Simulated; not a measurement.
# Transmission past a defect: armchair GaN nanoribbon (N = 3, H edges), divacancy of Ga and N, part 3 of 4

What does the defect do to the conductance?

DFT PBE, plane waves, PAW; relaxation of a wire's period (the session's first sound run).

So far. Step 2 (Relaxation of atoms and period): The cell's length comes to 5.595 Å with spin left out. Step 3 (The perfect wire): At the computed energy nearest the Fermi level there are 0 channels a spin; the gap is 3.63 eV.

**4. Relaxation of the scattering region**

This step: DFT PBE, plane waves, PAW; relaxation of a junction in a wire, ends held.

System of this step: armchair GaN nanoribbon (N = 3, H edges), divacancy of Ga and N. The cell holds 68 atoms: 20 Ga, 20 N and 28 H. Its edges and angles: a = 12.854 Å, b = 7.000 Å, c = 39.162 Å, α = 90.0°, β = 90.0°, γ = 90.0°. Regions: held atoms, 40 atoms (12 Ga, 12 N and 16 H); free atoms, 28 atoms (8 Ga, 8 N and 12 H). Vacuum lies along a and b. The structure's axis is c.

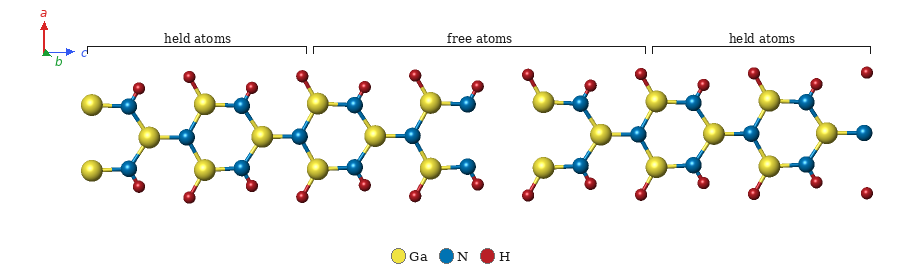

The cell of this step (gallium yellow, nitrogen blue, hydrogen red). Bonds to atoms that aren't drawn are left out.

28 atoms at the defect are free to relax, while 40 stay where the perfect wire has them, so that the ends still repeat as a lead. The cutoff is set under the files' recommended one to save time.

Contents of input.yaml:

```yaml
crystal:
  lattice:
    - [12.854, 0.0, 0.0]
    - [0.0, 7.0, 0.0]
    - [0.0, 0.0, 39.1623001656]
  atoms:
    - { symbol: Ga, position: [0.373812837, 0.5, 0.000160311] }
    - { symbol: Ga, position: [0.626212971, 0.5, 0.000160311] }
    - { symbol: "N", position: [0.380441043, 0.5, 0.046929019] }
    - { symbol: "N", position: [0.619584765, 0.5, 0.046929019] }
    - { symbol: H, position: [0.31150504, 0.5, 0.059731773] }
    - { symbol: H, position: [0.688520767, 0.5, 0.059731773] }
    - { symbol: Ga, position: [0.500012904, 0.5, 0.07281879] }
    - { symbol: "N", position: [0.500012904, 0.5, 0.120095604] }
    - { symbol: H, position: [0.268342206, 0.5, 0.123491327] }
    - { symbol: H, position: [0.731683601, 0.5, 0.123491327] }
    - { symbol: Ga, position: [0.373812837, 0.5, 0.143017454] }
    - { symbol: Ga, position: [0.626212971, 0.5, 0.143017454] }
    - { symbol: "N", position: [0.380441043, 0.5, 0.189786161] }
    - { symbol: "N", position: [0.619584765, 0.5, 0.189786161] }
    - { symbol: H, position: [0.31150504, 0.5, 0.202588916] }
    - { symbol: H, position: [0.688520767, 0.5, 0.202588916] }
    - { symbol: Ga, position: [0.500012904, 0.5, 0.215675933] }
    - { symbol: "N", position: [0.500012904, 0.5, 0.262952747] }
    - { symbol: H, position: [0.268342206, 0.5, 0.26634847] }
    - { symbol: H, position: [0.731683601, 0.5, 0.26634847] }
    - { symbol: Ga, position: [0.373812837, 0.5, 0.285874597] }
    - { symbol: Ga, position: [0.626212971, 0.5, 0.285874597] }
    - { symbol: "N", position: [0.380441043, 0.5, 0.332643304] }
    - { symbol: "N", position: [0.619584765, 0.5, 0.332643304] }
    - { symbol: H, position: [0.31150504, 0.5, 0.345446059] }
    - { symbol: H, position: [0.688520767, 0.5, 0.345446059] }
    - { symbol: Ga, position: [0.500012904, 0.5, 0.358533075] }
    - { symbol: "N", position: [0.500012904, 0.5, 0.40580989] }
    - { symbol: H, position: [0.268342206, 0.5, 0.409205612] }
    - { symbol: H, position: [0.731683601, 0.5, 0.409205612] }
    - { symbol: Ga, position: [0.373812837, 0.5, 0.42873174] }
    - { symbol: Ga, position: [0.626212971, 0.5, 0.42873174] }
    - { symbol: "N", position: [0.380441043, 0.5, 0.475500447] }
    - { symbol: "N", position: [0.619584765, 0.5, 0.475500447] }
    - { symbol: H, position: [0.31150504, 0.5, 0.488303202] }
    - { symbol: H, position: [0.688520767, 0.5, 0.488303202] }
    - { symbol: H, position: [0.268342206, 0.5, 0.552062755] }
    - { symbol: H, position: [0.731683601, 0.5, 0.552062755] }
    - { symbol: Ga, position: [0.373812837, 0.5, 0.571588883] }
    - { symbol: Ga, position: [0.626212971, 0.5, 0.571588883] }
    - { symbol: "N", position: [0.380441043, 0.5, 0.61835759] }
    - { symbol: "N", position: [0.619584765, 0.5, 0.61835759] }
    - { symbol: H, position: [0.31150504, 0.5, 0.631160344] }
    - { symbol: H, position: [0.688520767, 0.5, 0.631160344] }
    - { symbol: Ga, position: [0.500012904, 0.5, 0.644247361] }
    - { symbol: "N", position: [0.500012904, 0.5, 0.691524176] }
    - { symbol: H, position: [0.268342206, 0.5, 0.694919898] }
    - { symbol: H, position: [0.731683601, 0.5, 0.694919898] }
    - { symbol: Ga, position: [0.373812837, 0.5, 0.714446026] }
    - { symbol: Ga, position: [0.626212971, 0.5, 0.714446026] }
    - { symbol: "N", position: [0.380441043, 0.5, 0.761214733] }
    - { symbol: "N", position: [0.619584765, 0.5, 0.761214733] }
    - { symbol: H, position: [0.31150504, 0.5, 0.774017487] }
    - { symbol: H, position: [0.688520767, 0.5, 0.774017487] }
    - { symbol: Ga, position: [0.500012904, 0.5, 0.787104504] }
    - { symbol: "N", position: [0.500012904, 0.5, 0.834381318] }
    - { symbol: H, position: [0.268342206, 0.5, 0.837777041] }
    - { symbol: H, position: [0.731683601, 0.5, 0.837777041] }
    - { symbol: Ga, position: [0.373812837, 0.5, 0.857303169] }
    - { symbol: Ga, position: [0.626212971, 0.5, 0.857303169] }
    - { symbol: "N", position: [0.380441043, 0.5, 0.904071876] }
    - { symbol: "N", position: [0.619584765, 0.5, 0.904071876] }
    - { symbol: H, position: [0.31150504, 0.5, 0.91687463] }
    - { symbol: H, position: [0.688520767, 0.5, 0.91687463] }
    - { symbol: Ga, position: [0.500012904, 0.5, 0.929961647] }
    - { symbol: "N", position: [0.500012904, 0.5, 0.977238461] }
    - { symbol: H, position: [0.268342206, 0.5, 0.980634184] }
    - { symbol: H, position: [0.731683601, 0.5, 0.980634184] }
kpoints:
  mp_grid: { grid: [1, 1, 1] }
scf:
  occupations: { method: fermi_dirac, width: 0.1 }
hamiltonian:
  xc: pbe
relax:
  constraints:
    - { sites: [0, 1, 2, 3, 4, 5, 6, 7, 8, 9, 10, 11, 12, 13, 14, 15, 16, 17, 18, 19, 48, 49, 50, 51, 52, 53, 54, 55, 56, 57, 58, 59, 60, 61, 62, 63, 64, 65, 66, 67] }
  f_tol: 0.07
  max_steps: 30
basis:
  ecutwfc: "340 eV"
```

Started as:

```bash
$ dft run input.yaml --threads 4 --pin off --max-ram 16384MiB --backend cpu --events-out ev --progress --plain --runs-dir out
```

Numbers of over 12 decimals in the logs are rounded to 6 here.

Output:

```text
[...]
Crystal: 68 atoms, lattice volume = 3523.745 Å³
Basis set: ecut = 340 eV, 50167 PW (Γ), exchange–correlation on 160×90×480 points (8 copies of the dense FFT grid, shifted against one another)
Bands: 262, of which v1, the nominal top of the filled ones, is band 194 counted from 1 (193 counted from 0)
Symmetry: 4 space group operations
[...]
k-points: 1
[...]
SCF iter   1: F=—  HF=-83777.797699 eV  |F-HF|=—  |Δ(HF+E_count)|=         —  Δρ=4.65e-3  dr2=2.52e0  ethr=1.77e-3  ⟨swp⟩=6.0  Hψ=1146  notcnv=0  defer=16
[...]
SCF iter  11: F=-83777.791367 eV  HF=-83777.791328 eV  |F-HF|=3.94e-5  |Δ(HF+E_count)|=   5.40e-7  Δρ=2.84e-5  dr2=3.36e-5  ethr=2.58e-8  ⟨swp⟩=2.0  Hψ=839  notcnv=0
SCF 1 converged in 11 iterations: F = -83777.791367 eV  dr2 = 3.36e-5
[...]
relax step   1: F+E_penalty+E_count = -83777.79136722 eV  Δ(F+E_penalty+E_count) = +0.000e0 eV  max|allowed force component| = 1.456e0 eV/Å  Δτ_max = 0.0000 Å  (11 SCF iters, dr2 threshold 1.00e-4 eV, accepted)
[...]
SCF iter  10: F=-83778.325971 eV  HF=-83778.326025 eV  |F-HF|=5.49e-5  |Δ(HF+E_count)|=   2.71e-5  Δρ=3.57e-5  dr2=8.15e-5  ethr=2.58e-8  ⟨swp⟩=2.0  Hψ=821  notcnv=0
SCF 2 converged in 10 iterations: F = -83778.325971 eV  dr2 = 8.15e-5
[...]
relax step   2: F+E_penalty+E_count = -83778.32597054 eV  Δ(F+E_penalty+E_count) = -5.346e-1 eV  max|allowed force component| = 9.663e-1 eV/Å  Δτ_max = 0.1945 Å  (10 SCF iters, dr2 threshold 1.00e-4 eV, accepted)
SCF iter   1: F=—  HF=-83778.691525 eV  |F-HF|=—  |Δ(HF+E_count)|=         —  Δρ=3.50e-3  dr2=3.43e-1  ethr=1.90e-3  ⟨swp⟩=4.0  Hψ=686  notcnv=0  defer=37
[...]
SCF iter   9: F=-83778.642810 eV  HF=-83778.642825 eV  |F-HF|=1.49e-5  |Δ(HF+E_count)|=   2.38e-5  Δρ=3.12e-5  dr2=4.28e-5  ethr=1.50e-8  ⟨swp⟩=2.0  Hψ=736  notcnv=0
SCF 3 converged in 9 iterations: F = -83778.642810 eV  dr2 = 4.28e-5
relax step   3: F+E_penalty+E_count = -83778.64281032 eV  Δ(F+E_penalty+E_count) = -3.168e-1 eV  max|allowed force component| = 5.746e-1 eV/Å  Δτ_max = 0.1997 Å  (9 SCF iters, dr2 threshold 5.84e-5 eV, accepted)
[... from here on, the SCF cycles and remarks between the steps are left out ...]
relax step   4: F+E_penalty+E_count = -83778.70269336 eV  Δ(F+E_penalty+E_count) = -5.988e-2 eV  max|allowed force component| = 1.959e-1 eV/Å  Δτ_max = 0.0896 Å  (8 SCF iters, dr2 threshold 1.00e-4 eV, accepted)
relax step   5: F+E_penalty+E_count = -83778.80058190 eV  Δ(F+E_penalty+E_count) = -9.789e-2 eV  max|allowed force component| = 4.080e-1 eV/Å  Δτ_max = 0.1952 Å  (16 SCF iters, accepted)
relax step   6: F+E_penalty+E_count = -83778.98649746 eV  Δ(F+E_penalty+E_count) = -1.859e-1 eV  max|allowed force component| = 6.680e-1 eV/Å  Δτ_max = 0.1951 Å  (9 SCF iters, dr2 threshold 1.93e-5 eV, accepted)
relax step   7: F+E_penalty+E_count = -83779.34750263 eV  Δ(F+E_penalty+E_count) = -3.610e-1 eV  max|allowed force component| = 8.652e-1 eV/Å  Δτ_max = 0.1940 Å  (7 SCF iters, dr2 threshold 1.00e-4 eV, accepted)
relax step   8: F+E_penalty+E_count = -83779.96831030 eV  Δ(F+E_penalty+E_count) = -6.208e-1 eV  max|allowed force component| = 1.552e0 eV/Å  Δτ_max = 0.1919 Å  (6 SCF iters, dr2 threshold 1.00e-4 eV, accepted)
relax step   9: F+E_penalty+E_count = -83780.91068735 eV  Δ(F+E_penalty+E_count) = -9.424e-1 eV  max|allowed force component| = 2.551e0 eV/Å  Δτ_max = 0.1951 Å  (6 SCF iters, dr2 threshold 1.00e-4 eV, accepted)
relax step  10: F+E_penalty+E_count = -83781.90473699 eV  Δ(F+E_penalty+E_count) = -9.940e-1 eV  max|allowed force component| = 3.142e0 eV/Å  Δτ_max = 0.1950 Å  (6 SCF iters, dr2 threshold 1.00e-4 eV, accepted)
relax step  11: F+E_penalty+E_count = -83782.46789123 eV  Δ(F+E_penalty+E_count) = -5.632e-1 eV  max|allowed force component| = 3.866e0 eV/Å  Δτ_max = 0.1944 Å  (8 SCF iters, dr2 threshold 1.00e-4 eV, accepted)
relax step  12: F+E_penalty+E_count = -83782.72287048 eV  Δ(F+E_penalty+E_count) = -2.550e-1 eV  max|allowed force component| = 8.797e-1 eV/Å  Δτ_max = 0.1925 Å  (6 SCF iters, dr2 threshold 1.00e-4 eV, accepted)
relax step  13: F+E_penalty+E_count = -83782.76682141 eV  Δ(F+E_penalty+E_count) = -4.395e-2 eV  max|allowed force component| = 5.357e-1 eV/Å  Δτ_max = 0.1957 Å  (5 SCF iters, dr2 threshold 4.84e-5 eV, accepted)
relax step  14: F+E_penalty+E_count = -83782.78284549 eV  Δ(F+E_penalty+E_count) = -1.602e-2 eV  max|allowed force component| = 1.081e-1 eV/Å  Δτ_max = 0.0714 Å  (6 SCF iters, dr2 threshold 1.79e-5 eV, accepted)
SCF iter   1: F=—  HF=-83782.783182 eV  |F-HF|=—  |Δ(HF+E_count)|=         —  Δρ=2.10e-4  dr2=9.58e-4  ethr=2.06e-6  ⟨swp⟩=3.0  Hψ=568  notcnv=0  defer=26
[...]
SCF iter   7: F=-83782.783572 eV  HF=-83782.783572 eV  |F-HF|=2.47e-10  |Δ(HF+E_count)|=   1.96e-8  Δρ=4.02e-7  dr2=4.56e-9  ethr=2.58e-11  ⟨swp⟩=4.0  Hψ=728  notcnv=0
SCF 15 converged in 7 iterations: F = -83782.783572 eV  dr2 = 4.56e-9
relax step  15: F+E_penalty+E_count = -83782.78357196 eV  Δ(F+E_penalty+E_count) = -7.265e-4 eV  max|allowed force component| = 1.959e-2 eV/Å  Δτ_max = 0.0065 Å  (7 SCF iters, accepted)
SCF converged after 7 iterations
Free energy (F): -83782.783572 eV
[...]
Internal energy: -83782.776369 eV  (E = F + TS)
E sigma→0 (E₀):  -83782.779970 eV
Entropy (-TS):   -0.007203 eV (-0.106 meV/atom)
Fermi energy:    -1.118155 eV
[...]
--- Forces (eV/Å), atoms counted from 1 ---
  atom   1  Ga     0.00652084     0.00000000     0.01584159
  atom   2  Ga    -0.00652084     0.00000000     0.01584159
  atom   3  N      0.01444050     0.00000000    -0.02621174
  atom   4  N     -0.01444050     0.00000000    -0.02621174
  atom   5  H     -0.02334591     0.00000000     0.01425646
  atom   6  H      0.02334591     0.00000000     0.01425646
  atom   7  Ga     0.00000000     0.00000000     0.03141484
  atom   8  N      0.00000000     0.00000000    -0.01599845
  atom   9  H     -0.01625977     0.00000000    -0.01176809
  atom  10  H      0.01625977     0.00000000    -0.01176809
  atom  11  Ga     0.00677155     0.00000000     0.01615470
  atom  12  Ga    -0.00677155     0.00000000     0.01615470
  atom  13  N      0.01401467     0.00000000    -0.02715471
  atom  14  N     -0.01401467     0.00000000    -0.02715471
  atom  15  H     -0.02327976     0.00000000     0.01445990
  atom  16  H      0.02327976     0.00000000     0.01445990
  atom  17  Ga     0.00000000     0.00000000     0.03072915
  atom  18  N      0.00000000     0.00000000    -0.03759560
  atom  19  H     -0.03665346     0.00000000    -0.03299595
  atom  20  H      0.03665346     0.00000000    -0.03299595
  atom  21  Ga     0.00075849     0.00000000    -0.00212047
  atom  22  Ga    -0.00075849     0.00000000    -0.00212047
  atom  23  N      0.00129110     0.00000000     0.01527937
  atom  24  N     -0.00129110     0.00000000     0.01527937
  atom  25  H      0.00153633     0.00000000    -0.01004928
  atom  26  H     -0.00153633     0.00000000    -0.01004928
  atom  27  Ga     0.00000000     0.00000000    -0.01628989
  atom  28  N      0.00000000     0.00000000     0.01831454
  atom  29  H      0.00166019     0.00000000     0.00163928
  atom  30  H     -0.00166019     0.00000000     0.00163928
  atom  31  Ga    -0.00101477     0.00000000    -0.01322406
  atom  32  Ga     0.00101477     0.00000000    -0.01322406
  atom  33  N     -0.00178855     0.00000000     0.01958764
  atom  34  N      0.00178855     0.00000000     0.01958764
  atom  35  H      0.00153750     0.00000000    -0.01232002
  atom  36  H     -0.00153750     0.00000000    -0.01232002
  atom  37  H      0.00078637     0.00000000     0.00072053
  atom  38  H     -0.00078637     0.00000000     0.00072053
  atom  39  Ga    -0.00212020     0.00000000    -0.00299195
  atom  40  Ga     0.00212020     0.00000000    -0.00299195
[...]
atom  57  H     -0.01587616     0.00000000    -0.01171946
  atom  58  H      0.01587616     0.00000000    -0.01171946
  atom  59  Ga     0.00528895     0.00000000     0.01645029
  atom  60  Ga    -0.00528895     0.00000000     0.01645029
  atom  61  N      0.01473015     0.00000000    -0.02647599
  atom  62  N     -0.01473015     0.00000000    -0.02647599
  atom  63  H     -0.02340265     0.00000000     0.01416267
  atom  64  H      0.02340265     0.00000000     0.01416267
  atom  65  Ga     0.00000000     0.00000000     0.03157276
  atom  66  N      0.00000000     0.00000000    -0.01582305
  atom  67  H     -0.01616016     0.00000000    -0.01168895
  atom  68  H      0.01616016     0.00000000    -0.01168895
  max |Σ_I F_I| component: 6.14e-5 eV/Å
--- Relaxed structure (15 steps of the walk, 15 accepted, 0 SCFs on fresh bases) ---
  F+E_penalty+E_count = -83782.78357196 eV   max|allowed force component| = 1.959e-2 eV/Å
  atoms:
    - { symbol: Ga, position: [0.373813, 0.5, 0.000160311] }
    - { symbol: Ga, position: [0.626213, 0.5, 0.000160311] }
    - { symbol: N, position: [0.380441, 0.5, 0.046929019] }
    - { symbol: N, position: [0.619585, 0.5, 0.046929019] }
    - { symbol: H, position: [0.311505, 0.5, 0.059732] }
    - { symbol: H, position: [0.688521, 0.5, 0.059732] }
    - { symbol: Ga, position: [0.500013, 0.5, 0.07281879] }
    - { symbol: N, position: [0.500013, 0.5, 0.120095604] }
    - { symbol: H, position: [0.268342, 0.5, 0.123491] }
    - { symbol: H, position: [0.731684, 0.5, 0.123491] }
    - { symbol: Ga, position: [0.373813, 0.5, 0.143017454] }
    - { symbol: Ga, position: [0.626213, 0.5, 0.143017454] }
    - { symbol: N, position: [0.380441, 0.5, 0.189786161] }
    - { symbol: N, position: [0.619585, 0.5, 0.189786161] }
    - { symbol: H, position: [0.311505, 0.5, 0.202588916] }
    - { symbol: H, position: [0.688521, 0.5, 0.202588916] }
    - { symbol: Ga, position: [0.500013, 0.5, 0.215675933] }
    - { symbol: N, position: [0.500013, 0.5, 0.262952747] }
    - { symbol: H, position: [0.268342, 0.5, 0.26634847] }
    - { symbol: H, position: [0.731684, 0.5, 0.26634847] }
    - { symbol: Ga, position: [0.373772, 0.5, 0.285807] }
    - { symbol: Ga, position: [0.626254, 0.5, 0.285807] }
    - { symbol: N, position: [0.380256, 0.5, 0.332518] }
    - { symbol: N, position: [0.619769, 0.5, 0.332518] }
    - { symbol: H, position: [0.311217, 0.5, 0.345290] }
    - { symbol: H, position: [0.688808, 0.5, 0.345290] }
    - { symbol: Ga, position: [0.500013, 0.5, 0.358339] }
    - { symbol: N, position: [0.500013, 0.5, 0.405120] }
    - { symbol: H, position: [0.266213, 0.5, 0.425297] }
    - { symbol: H, position: [0.733813, 0.5, 0.425297] }
    - { symbol: Ga, position: [0.383325, 0.5, 0.433015] }
    - { symbol: Ga, position: [0.616701, 0.5, 0.433015] }
    - { symbol: N, position: [0.444878, 0.5, 0.475253] }
    - { symbol: N, position: [0.555148, 0.5, 0.475253] }
    - { symbol: H, position: [0.412595, 0.5, 0.498938] }
    - { symbol: H, position: [0.587431, 0.5, 0.498938] }
    - { symbol: H, position: [0.308201, 0.5, 0.546064] }
    - { symbol: H, position: [0.691824, 0.5, 0.546064] }
    - { symbol: Ga, position: [0.404229, 0.5, 0.570806] }
    - { symbol: Ga, position: [0.595797, 0.5, 0.570806] }
    - { symbol: N, position: [0.382270, 0.5, 0.617334] }
    - { symbol: N, position: [0.617756, 0.5, 0.617334] }
    - { symbol: H, position: [0.310114, 0.5, 0.628080] }
    - { symbol: H, position: [0.689912, 0.5, 0.628080] }
    - { symbol: Ga, position: [0.500013, 0.5, 0.644625] }
    - { symbol: N, position: [0.500013, 0.5, 0.691660] }
    - { symbol: H, position: [0.268545, 0.5, 0.694786] }
    - { symbol: H, position: [0.731481, 0.5, 0.694786] }
    - { symbol: Ga, position: [0.373813, 0.5, 0.714446026] }
    - { symbol: Ga, position: [0.626213, 0.5, 0.714446026] }
    - { symbol: N, position: [0.380441, 0.5, 0.761214733] }
    - { symbol: N, position: [0.619585, 0.5, 0.761214733] }
    - { symbol: H, position: [0.311505, 0.5, 0.774017487] }
    - { symbol: H, position: [0.688521, 0.5, 0.774017487] }
    - { symbol: Ga, position: [0.500013, 0.5, 0.787104504] }
    - { symbol: N, position: [0.500013, 0.5, 0.834381318] }
    - { symbol: H, position: [0.268342, 0.5, 0.837777041] }
    - { symbol: H, position: [0.731684, 0.5, 0.837777041] }
    - { symbol: Ga, position: [0.373813, 0.5, 0.857303] }
    - { symbol: Ga, position: [0.626213, 0.5, 0.857303] }
    - { symbol: N, position: [0.380441, 0.5, 0.904071876] }
    - { symbol: N, position: [0.619585, 0.5, 0.904071876] }
    - { symbol: H, position: [0.311505, 0.5, 0.91687463] }
    - { symbol: H, position: [0.688521, 0.5, 0.91687463] }
    - { symbol: Ga, position: [0.500013, 0.5, 0.929961647] }
    - { symbol: N, position: [0.500013, 0.5, 0.977238461] }
    - { symbol: H, position: [0.268342, 0.5, 0.980634184] }
    - { symbol: H, position: [0.731684, 0.5, 0.980634184] }
```

Elapsed: 3.8 min, on 4 threads of Arm Neoverse V1, shared host; peak memory 2.3 GiB.

Step by step:

```
step  energy less that of the first step (eV)  largest force component (eV/Å)
   1                                   0.0000                          1.4555
   2                                  -0.5346                          0.9663
   3                                  -0.8514                          0.5746
   4                                  -0.9113                          0.1959
   5                                  -1.0092                          0.4080
   6                                  -1.1951                          0.6680
   7                                  -1.5561                          0.8652
   8                                  -2.1769                          1.5521
   9                                  -3.1193                          2.5506
  10                                  -4.1134                          3.1416
  11                                  -4.6765                          3.8663
  12                                  -4.9315                          0.8797
  13                                  -4.9755                          0.5357
  14                                  -4.9915                          0.1081
  15                                  -4.9922                          0.0196
```

Forces are held to the 4 operations that the run works with; a distortion that breaks them can't arise in this run.

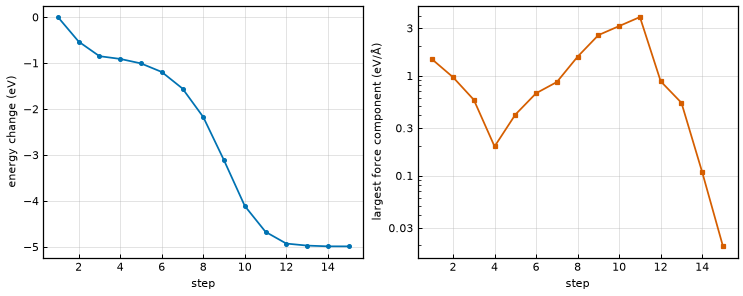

Energy and largest force along the relaxation.

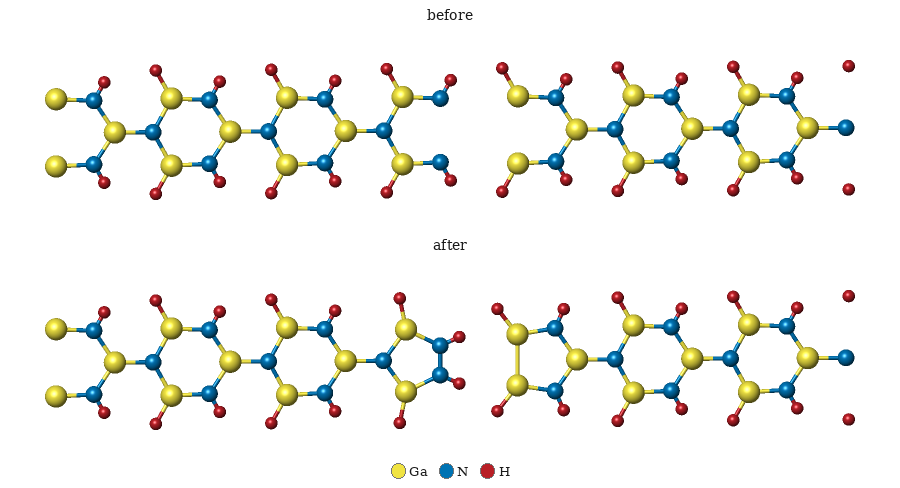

Before and after, at one scale. Bonds to atoms that aren't drawn are left out.

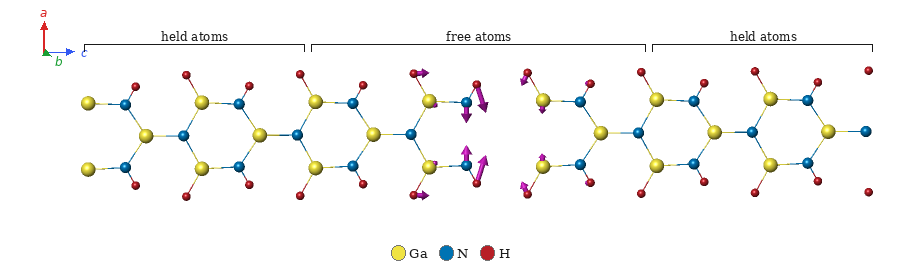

Displacements in the relaxation, scaled; the longest in the cell stands for 1.36 Å. Bonds to atoms that aren't drawn are left out.

The atoms that moved most (Å):

```
atom      dx     dy      dz  length
 H35   1.299  0.000   0.416   1.365
 H36  -1.299  0.000   0.416   1.365
 N34  -0.828  0.000  -0.010   0.828
 N33   0.828  0.000  -0.010   0.828
 H30   0.027  0.000   0.630   0.631
 H29  -0.027  0.000   0.630   0.631
 H37   0.512  0.000  -0.235   0.564
 H38  -0.512  0.000  -0.235   0.564
```

This step gave:

- energy at zero smearing: -83782.7800 eV

The largest force component on a free atom ends at 0.020 eV/Å, under the limit of 0.07.  2 atoms of the wire itself, hydrogen apart, moved by over 0.45 Å, up to 0.83 Å.

(Part 3 of 4 ends here.)

[Logs are printed without paths, hosts, clocks, repeated set-up lines and the standing remarks that a program may print on its own settings, such as how far it seeks lower states.]

[Hosts, paths, dates, database ids (printed as entryN), source tags and the programs' standing remarks are cut or masked in the printed files.]
